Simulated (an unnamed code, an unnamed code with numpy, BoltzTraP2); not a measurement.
# NaTlI2 (invented, alpha-NaFeO2 type): polar coupling, polarons and model mobilities

Wanted: Fröhlich constants, polaron energies and a first estimate of mobilities in NaTlI2 (invented, alpha-NaFeO2 type). The cell was relaxed beforehand at this level; its volume lies 16.4 % under that of the starting entry.

Calculated with the unnamed code; DFT LDA, scalar-relativistic, plane waves, PAW.

## 1. The starting structure

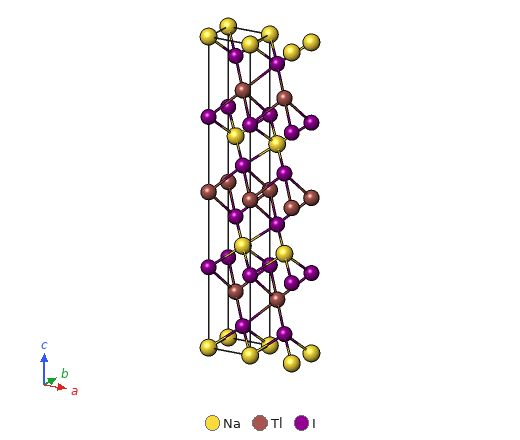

The starting structure, seen slightly off an axis (sodium yellow, thallium brown, iodine purple). 2×1×1 cells are drawn. This picture shows the conventional cell, with its axes. Bonds to atoms that aren't drawn are left out. Some periodic images of atoms are drawn too.

## 2. Tighter thresholds

The runs that follow take small differences, which need a base closer to rest than an ordinary relaxation gives.

File input.yaml:

```yaml
crystal:
  lattice:
    - [2.2823597018, 1.3177209882, 7.6768347849]
    - [-2.2823597018, 1.3177209882, 7.6768347849]
    - [0.0, -2.6354419764, 7.6768347849]
  atoms:
    - { symbol: Na, position: [1.0, 0.0, 0.0] }
    - { symbol: Tl, position: [0.5, 0.5, 0.5] }
    - { symbol: I, position: [0.2582510346, 0.2582510346, 0.2582510346] }
    - { symbol: I, position: [0.7417489654, 0.7417489654, 0.7417489654] }
kpoints:
  mp_grid: { grid: [9, 9, 9] }
hamiltonian:
  xc: lda
scf:
  occupations: { method: fixed }
output:
  forces: true
  stress: true
  eigenvalues: true
relax:
  adjacent_minimum: "off"
  f_tol: 0.001
  max_steps: 60
  cell: { stress_tol: 0.01 }
```

Started as:

```console
> dft run input.yaml --threads 2 --pin off --max-ram 5120MiB --backend cpu --events-out ev --progress --plain --runs-dir out
```

Numbers of over 12 decimals in the logs are rounded to 6 here.

Log:

```text
[...]
cell:  # Å, volume = 138.4684 Å³
    - [2.281671, 1.317323, 7.678108]
    - [-2.281671, 1.317323, 7.678108]
    - [0, -2.634647, 7.678108]
  atoms:
    - { symbol: Na, position: [1.000000, -5.551115123125783e-17, 0.0] }
    - { symbol: Tl, position: [0.500000, 0.500000, 0.500000] }
    - { symbol: I, position: [0.258232, 0.258232, 0.258232] }
    - { symbol: I, position: [0.741768, 0.741768, 0.741768] }
[key lines of the parts left out:]
SCF converged after 6 iterations
Free energy (F): -27328.503103 eV
Fermi energy:    5.276649 eV
P = ⅓ Tr σ = -0.0040 GPa (-0.040 kbar)
```

Run time: 16 s. Hardware: 2 threads of Intel Xeon 6975P-C (Granite Rapids), shared host; peak memory 0.66 GiB; 32 s of CPU time.

Little changed from the start: no atom moved by 0.005 Å and no cell edge by 0.1 %.

This step gave:

```yaml
free_energy: -27328.5031 eV
pressure: -0.004000 GPa
energy_per_atom: -6832.1258 eV
volume_per_atom: 34.62 Å³
vbm_k: 0.4444, 0.4444, 0.4444
cbm_k: 0, 0.4444, 0.4444
gap_on_the_ground_state_mesh: 2.359 eV
direct_gap_on_the_ground_state_mesh: 2.417 eV
```

## 3. Curvature at the band edges

The curvature is taken from levels at small steps around each extremum, in 13 directions and at two step lengths.

File input.yaml:

```yaml
crystal:
  lattice:
    - [2.2816708068, 1.3173232545, 7.6781080485]
    - [-2.2816708068, 1.3173232545, 7.6781080485]
    - [0.0, -2.634646509, 7.6781080485]
  atoms:
    - { symbol: Na, position: [1.0, 0.0, 0.0] }
    - { symbol: Tl, position: [0.5, 0.5, 0.5] }
    - { symbol: I, position: [0.2582318523, 0.2582318523, 0.2582318523] }
    - { symbol: I, position: [0.7417681477, 0.7417681477, 0.7417681477] }
kpoints:
  mp_grid: { grid: [9, 9, 9] }
hamiltonian:
  xc: lda
scf:
  occupations: { method: gaussian, width: 0.01 }
  n_extra_bands: 10
output:
  eigenvalues: true
  eigenstates:
    kpoints:
      - [0.0, -0.5, -0.5]
      - [0.002905113, -0.502905113, -0.5]
      - [0.001677268, -0.498322732, -0.503354536]
      - [0.009776071, -0.490223929, -0.490223929]
      - [0.003240233, -0.500868218, -0.502372015]
      - [0.000868218, -0.503240233, -0.497627985]
      - [0.008966951, -0.4951415, -0.493087274]
      - [-0.0048585, -0.508966951, -0.506912726]
      [... 257 more points cut here ...]
checkpoint:
  read: start.run
  write: ck
  compress: false
  write_wavefunctions: false
  write_every: 100000
```

Log:

```text
[...]
Crystal: 4 atoms, lattice volume = 138.468 Å³
Basis set: ecut = 420 eV, 2749 PW (Γ), FFT grids on a1−a3, a2−a3, a3
Bands: 38, of which v1, the nominal top of the filled ones, is band 28 counted from 1 (27 counted from 0)
Symmetry: 12 space group operations
[...]
k-points: 85 of 729
[...]
--- Band table (eV; the first three rows and the last of 85) ---
  k-point 0: bands = [... 24 lower, 3.9829, 3.9829, 4.0830, 4.0830, 8.0661, 9.4863, 9.4863, 10.1165, ... 6 higher]
  k-point 1: bands = [... 24 lower, 3.9211, 3.9927, 4.0235, 4.5812, 8.3696, 8.8431, 9.5602, 10.8249, ... 6 higher]
  k-point 2: bands = [... 24 lower, 3.7751, 3.8793, 3.8944, 4.7882, 8.3904, 8.9362, 9.6816, 10.8522, ... 6 higher]
  k-point 84: bands = [... 24 lower, 3.7852, 3.9129, 4.1699, 5.1723, 8.1025, 9.3569, 9.6306, 10.3404, ... 6 higher]
[key lines of the parts left out:]
SCF converged after 3 iterations
Free energy (F): -27328.503103 eV
Fermi energy:    6.455957 eV
```

Run time: 17 s. Hardware: 2 threads; peak memory 0.88 GiB; 33 s of CPU time.

This step gave:

* gap: 2.314 eV
* least direct gap at the extrema: 2.373 eV

Principal masses from central differences at 0.008 and 0.03 1/Å; none where several bands meet, where no mass tensor could be fitted or where the gap at the point is too small for a parabola. Band extrema:

```csv
band,point,k1,k2,k3,valleys in the zone,degeneracy,E - E_VBM (eV),direct gap there (eV),m1 (m_e),m2 (m_e),m3 (m_e),DOS mass of one valley (m_e),conductivity mass (m_e),non-parabolicity (1/eV)
conduction,F,0,-0.5,-0.5,3,1,2.314,3.632,0.253,0.343,2.11,0.568,0.408,-
conduction,T,-0.5,-0.5,-0.5,1,1,2.373,2.373,0.237,0.237,0.534,0.311,0.291,-
conduction,L,0,0,-0.5,3,1,2.944,3.788,0.265,0.646,0.978,0.551,0.473,-
valence,T,-0.5,-0.5,-0.5,1,1,0,2.373,0.272,1.02,1.02,0.659,0.533,-
valence,Γ-S_0 0.48,0,0.1654,-0.1654,6,1,-0.4304,3.429,0.581,0.946,1.42,0.92,0.861,-
```

The refined gap is 2.314 eV, 44 meV under the value on the ground-state mesh, which misses an extremum. Spin–orbit coupling is left out, and with these heavy atoms it can move the edges and change the masses.

## 4. Deformation potentials

Levels of different cells share no zero. Differences between bands need none; single edges are taken against a deep semicore band.

This step: DFT LDA, scalar-relativistic, plane waves, PAW (unnamed code with numpy post-processing).

This step gave:

```yaml
modulus_for_uniform_scaling_voigt: 21.5 GPa
conduction_volume_potential: 1.359 eV, from the deepest semicore band
valence_volume_potential: -1.801 eV, from the deepest semicore band
longitudinal_constants: 31.1, 31.1, 30.9 GPa, along x, y and z of the run's Cartesian frame, ions relaxed
effective_acoustic_potentials: 2.23, 2.1 eV, electrons and holes, as the scattering model takes them: the volume part, with a shear part where a uniaxial potential or b and d were obtained; below cubic symmetry the r.m.s. over the strain directions that were run, each counted once
bulk_modulus: 21.2 GPa
volume_deformation_potential_of_the_gap: 3.16 eV, dE_gap/dlnV
pressure_coefficient_of_the_gap: -168.2 meV/GPa
```

Central differences at +-0.005; hydro per unit volume strain; mean over a degenerate set; potential at the nuclei: smooth potential under a Gaussian of 0.2 Å, mean over atoms; neither reference gives absolute potentials. Deformation, by row:

```csv
strain,band,point,kx (Å⁻¹),ky (Å⁻¹),kz (Å⁻¹),"dE/d(strain), from the electrostatic potential at the nuclei (eV)",the same from the deepest semicore band (eV),lowest branch less the mean (eV),highest branch less the mean (eV)
hydro,conduction,F,0.688,0.397,-0.273,-,1.359,-,-
hydro,conduction,T,0,0,-0.409,-,-0.479,-,-
hydro,conduction,L,0,0.795,-0.136,-,0.773,-,-
hydro,valence,T,0,0,-0.409,-,-1.801,-,-
xx,conduction,F,0.688,0.397,-0.273,-,3.444,-,-
xx,conduction,F,0,-0.795,-0.273,-,1.125,-,-
xx,conduction,T,0,0,-0.409,-,-1.183,-,-
xx,conduction,L,0,0.795,-0.136,-,-1.978,-,-
xx,conduction,L,0.688,-0.397,-0.136,-,2.065,-,-
xx,valence,T,0,0,-0.409,-,-1.4,-,-
zz,conduction,F,0.688,0.397,-0.273,-,-1.279,-,-
zz,conduction,T,0,0,-0.409,-,0.92,-,-
zz,conduction,L,0,0.795,-0.136,-,0.872,-,-
zz,valence,T,0,0,-0.409,-,-2.613,-,-
```

One per cent more volume, by uniform scaling, moves the gap of 2.31 eV by +32 meV.

## 5. Linear response at Γ

Polar scattering is set by the two dielectric constants and the longitudinal optical modes, which linear response at the zone centre gives.

This step: DFT LDA, scalar-relativistic, plane waves, PAW (unnamed code).

input.yaml, the sections that differ from step 3:

```yaml
scf:
  occupations: { method: fixed }
output:
  eigenvalues: true
phonons:
  method: dfpt
  dielectric: true
  rigid_motions: translations
# crystal, kpoints, hamiltonian: as in step 3
# checkpoint: removed
```

Log:

```text
[...]
Crystal: 4 atoms, lattice volume = 138.468 Å³
Basis set: ecut = 420 eV, 2749 PW (Γ), exchange–correlation on 120×120×120 points (8 copies of the dense FFT grid, shifted against one another)
Bands: 34, of which v1, the nominal top of the filled ones, is band 28 counted from 1 (27 counted from 0)
[... 1 set-up line as in the run before ...]
k-points: 205 of 729 (irreducible under 2 space group operations, time reversal used)
[...]
optical modes at Γ + LO–TO along q̂ = [1.0000, 0.0000, 0.0000]:
      ω (cm⁻¹)  modes    IR ((D/Å)²/amu)
[...]
optical modes at Γ + LO–TO along q̂ = [0.0000, 1.0000, 0.0000]:
      ω (cm⁻¹)  modes    IR ((D/Å)²/amu)
[...]
optical modes at Γ + LO–TO along q̂ = [0.0000, 0.0000, 1.0000]:
      ω (cm⁻¹)  modes    IR ((D/Å)²/amu)
[...]
81.40      1             0.0000
         89.76      1             0.5805
        126.88      2             4.4990
        166.52      1             3.0674
[key lines of the parts left out:]
SCF converged after 9 iterations
Free energy (F): -27328.503103 eV
Fermi energy:    5.276650 eV
```

Wall time 8.3 min (2 threads); peak memory 3.8 GiB.

This step gave:

```yaml
point_group: -3m
```

ε∞:

```
4.95 0.00 0.00
0.00 4.95 0.00
0.00 0.00 5.11
```

ε₀ (ions relaxed, fixed cell):

```
11.08  0.00  0.00
 0.00 11.08  0.00
 0.00  0.00 11.37
```

Born charge (rows field, columns displacement) (e), principal values of the symmetric part by kind of site:

```csv
atom,atoms with these values,low,middle,high,mean
Na1,1,1.27,1.27,1.53,1.36
Tl2,1,1.74,1.90,1.90,1.84
I3,2,-1.63,-1.58,-1.58,-1.60
```

In full for I3:

```
-1.58  0.00  0.00
 0.00 -1.58  0.00
 0.00  0.00 -1.63
```

Transverse modes. Lines of the infrared spectrum (strongest = 100):

```csv
position (cm⁻¹),label,"IR intensity ((D/A)^2/amu), degenerate modes summed, relative"
52,Eu,31
63,Eg,0.0
71,A2u,34
81,A1g,0.0
127,Eu,100
140,A2u,47
```

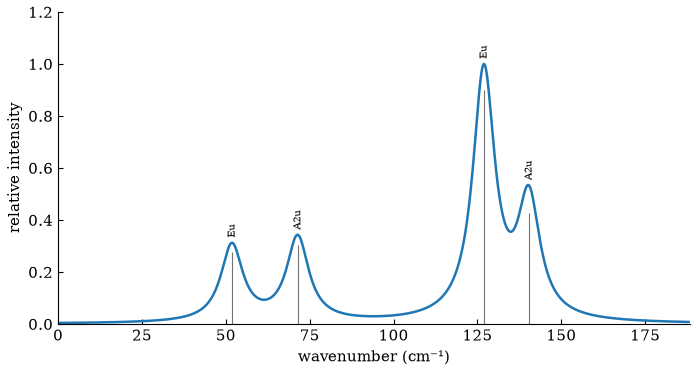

The infrared spectrum, broadened with Lorentzians of width 8 cm⁻¹; bars mark the lines.

No LO-TO term; unit eigenvectors of the mass-weighted matrix. Modes at Γ, with each element's share of the kinetic energy:

```csv
mode,frequency (cm⁻¹),symmetry,Na %,Tl %,I %
1,0.0,-,5,42,53
2,0.0,-,5,42,53
3,0.0,-,5,42,53
4,51.8,Eu,4,58,39
5,51.8,Eu,4,58,39
6,63.4,Eg,0,0,100
7,63.4,Eg,0,0,100
8,71.4,A2u,1,53,46
9,81.4,A1g,0,0,100
10,126.9,Eu,92,0,8
11,126.9,Eu,92,0,8
12,140.3,A2u,94,5,1
```

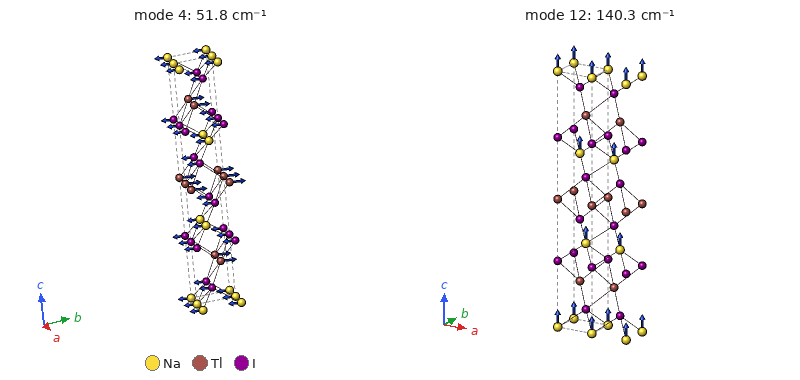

Displacement patterns of modes 4 and 12 at Γ; arrows are exaggerated. Bonds to atoms that aren't drawn are left out. 2×1×1 conventional cells are drawn. Some periodic images of atoms are drawn too.

The ions raise the dielectric constant from 5.00 to 11.2, as means over the axes. At Γ itself the modes leave out the LO-TO term; with it the longitudinal polar modes lie above their transverse partners.

## 6. Models fed with these numbers

The masses and dielectric data now enter closed formulas: Feynman's polaron for polar coupling, and, with the potentials and the stiffness, relaxation times for acoustic, polar and impurity scattering.

This step: DFT LDA, scalar-relativistic, plane waves, PAW (unnamed code with numpy post-processing).

This step gave:

```yaml
electron_hydrogenic_level: 44.5 meV, effective-mass donor or acceptor, conductivity mass and static constant
electron_bohr_radius: 14.5 Å
hole_hydrogenic_level: 58.1 meV, effective-mass donor or acceptor, conductivity mass and static constant
hole_bohr_radius: 11.1 Å
froehlich_estimate_of_the_gap_shift: -81.8 meV, zero-point, weak-coupling estimate
wannier_exciton_binding: 126, 25.2 meV, with eps_inf and with eps_static
```

Parabolic valleys; elastic rates added, polar scattering with in-scattering (Rode's ladder). Electrons at 300 K, model:

```csv
n = N_ionised (cm^-3),mobility (cm²/Vs),|S| (uV/K),conductivity (S/cm),power factor (uW/cm K²)
1.00e15,43.9,1126,0.00703,0.00892
1.00e16,43.8,928,0.0701,0.0604
1.00e17,43.2,731,0.692,0.37
1.00e18,41.1,538,6.58,1.9
1.00e19,38.1,344,61.1,7.24
1.00e20,40,158,641,16.1
```

Parabolic valleys; elastic rates added, polar scattering with in-scattering (Rode's ladder). Holes at 300 K, model:

```csv
n = N_ionised (cm^-3),mobility (cm²/Vs),|S| (uV/K),conductivity (S/cm),power factor (uW/cm K²)
1.00e15,31.1,1051,0.00498,0.0055
1.00e16,31,852,0.0497,0.0361
1.00e17,30.7,656,0.491,0.211
1.00e18,29.3,462,4.7,1
1.00e19,27.9,273,44.6,3.32
1.00e20,30.6,106,490,5.51
```

Isotropic Froehlich model, one effective LO mode; binding, v, w, mass and radius near 0 K, while the mobility takes v and w at 300 K. Polarons, by row:

```csv
carrier,Froehlich alpha,alpha hw (meV),Feynman binding energy (meV),v,w,model mass v²/w² (band masses),radius (Å),Hellwarth mobility at 300 K (cm²/Vs)
electron,2.39,39.4,40.9,3.26,2.61,1.57,32.2,29.6
hole,2.58,42.4,44.2,3.3,2.58,1.64,28.6,20.4
```

300 K, model. Mobility against carriers; values in cm²/Vs:

```csv
carriers (cm^-3),"electron, mobility","hole, mobility"
1.0e15,43.9,31.1
1.0e16,43.8,31
1.0e17,43.2,30.7
1.0e18,41.1,29.3
1.0e19,38.1,27.9
1.0e20,40,30.6
```

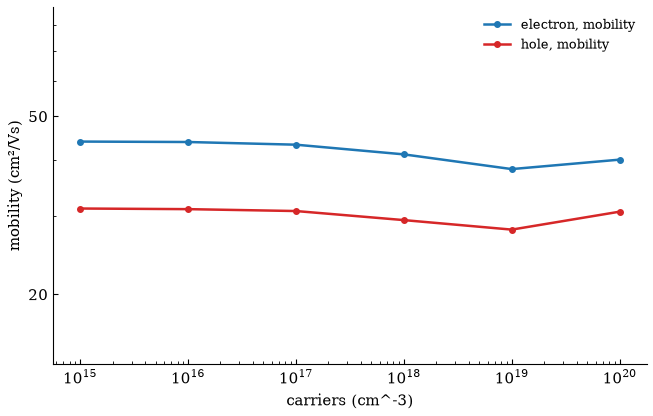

Mobility, plotted against carriers.

Models at n = N_ionised = 1e16 cm^-3; no intervalley or optical deformation scattering. Table of electron mobility by temperature; values in cm²/Vs:

```csv
temperature (K),Hellwarth polaron,acoustic,polar optical,impurity,total
100,72.8,11300,195,13100,180
150,46.7,6170,90.7,21000,87.5
200,37.4,4010,63.3,29800,61.7
300,29.6,2180,45,49100,43.8
400,25.7,1420,37.7,70600,36.3
500,23.3,1010,33.3,93700,31.9
700,20.1,612,28.1,1.4e5,26.3
```

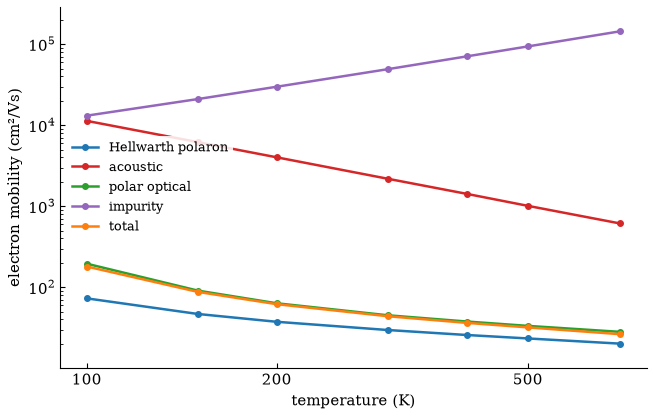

Electron mobility against temperature.

Models at n = N_ionised = 1e16 cm^-3; no intervalley or optical deformation scattering. The hole mobility by temperature; values in cm²/Vs:

```csv
temperature (K),Hellwarth polaron,acoustic,polar optical,impurity,total
100,49.3,7820,138,10500,129
150,31.8,4260,64.3,17000,62.2
200,25.6,2770,44.9,24100,43.7
300,20.4,1510,31.9,39800,31
400,17.8,978,26.7,57200,25.7
500,16.2,700,23.6,76000,22.6
700,14,423,19.9,1.2e5,18.6
```

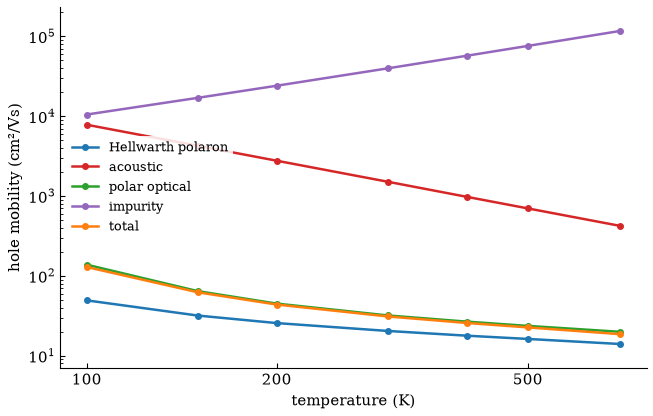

Hole mobility against temperature.

Formulas: α = (e²/4πε₀ħ)(1/ε∞ − 1/ε₀)√(m/2ħω) with the density-of-states mass of one valley; Feynman's variational v and w at temperature (Ōsaka), with Hellwarth's mobility on the conductivity mass; acoustic rate ∝ D² kT g(E)/C; Brooks–Herring impurities; elastic rates added at each energy, and the polar term solved with its in-scattering on Rode's ladder of energies E ± ħω; hydrogenic level 13.6 eV · m/ε₀² on the conductivity mass. The relaxation-time rows were computed again from the same inputs, since a first pass had left out the in-scattering and read low.

The models took:

| Quantity | Value |
| --- | --- |
| masses from | DFT LDA, scalar-relativistic, plane waves, PAW  |
| coupling from | DFT LDA, scalar-relativistic, plane waves, PAW  |
| ε∞ | 5.003  |
| ε static | 11.18  |
| LO energy | 16.47 meV, effective (Hellwarth-Biaggio B) |
| longitudinal modulus | 31 GPa |
| potential reference | deepest semicore band  |
| electron DOS mass | 0.568 m_e, one valley and band |
| electron conductivity mass | 0.408 m_e |
| electron valleys or bands | 3  |
| electron deformation potential | 2.23 eV (0.5 at least) |
| hole DOS mass | 0.659 m_e, one valley and band |
| hole conductivity mass | 0.533 m_e |
| hole valleys or bands | 1  |
| hole deformation potential | 2.1 eV (0.5 at least) |

## 7. Summary of results

```
electron polaron                           : α = 2.39, binding 40.9 meV, Hellwarth mobility (polar modes) 29.6 cm²/Vs at 300 K
hole polaron                               : α = 2.58, binding 44.2 meV, Hellwarth mobility (polar modes) 20.4 cm²/Vs at 300 K
electron mobility, model, 300 K, 1e17 cm⁻³ : 43.2 cm²/Vs
hole mobility, model, 300 K, 1e17 cm⁻³     : 30.7 cm²/Vs
electron hydrogenic level                  : 44.5 meV, effective-mass donor or acceptor, conductivity mass and static constant
electron bohr radius                       : 14.5 Å
hole hydrogenic level                      : 58.1 meV, effective-mass donor or acceptor, conductivity mass and static constant
hole bohr radius                           : 11.1 Å
Fröhlich estimate of the gap shift         : -81.8 meV, zero-point, weak-coupling estimate
Wannier exciton binding                    : 126, 25.2 meV, with eps_inf and with eps_static
```

**Reading.** The relaxation-time mobilities include in-scattering, computed again from the inputs after a first pass without it. Both carriers couple with intermediate strength, and form large polarons of raised mass. The continuum model cannot tell whether a carrier traps itself on a few atoms, as holes do in many halides and oxides. Two models stand side by side: the polaron model dresses the carrier and counts polar modes alone, while the relaxation-time model keeps the bare mass and adds acoustic and impurity scattering, so their mobilities need not agree. Hellwarth's formula also reads low where kT is well under the phonon energy, by about 3kT/2ħω. For electrons at 300 K and 1e16 cm⁻³ the polar optical scattering limits the model's mobility. For holes at 300 K and 1e16 cm⁻³ the polar optical scattering limits the model's mobility. The pressure coefficient in the table follows from the strain along each axis, since pressure strains this cell unevenly. The masses differ strongly by direction, which one averaged mobility hides. These are closed-form models on parabolic, isotropic bands, good for trends. They leave out intervalley, optical deformation and piezoelectric scattering, so where polar coupling is weak the mobilities can be several times too high, for holes up to ten times. Semilocal functionals usually give gaps that are too small, and light masses that are too light along with them. Spin–orbit coupling is left out, which can shift and split bands of the heavier elements. The structure was built on a prototype and is not known to exist; its stability against other structures was not tested. Below cubic symmetry pressure strains the axes unequally, so the pressure coefficient is built from the potentials along the axes and differs from −a/B.

[Launcher and loader lines and one remark on files are left out of these logs.]

[Logs are printed without paths, hosts, clocks, repeated set-up lines and the standing remarks that a program may print on its own settings, such as how far it seeks lower states.]

[Hosts, paths, dates, database ids (printed as entryN), source tags and the programs' standing remarks are cut or masked in the printed files.]
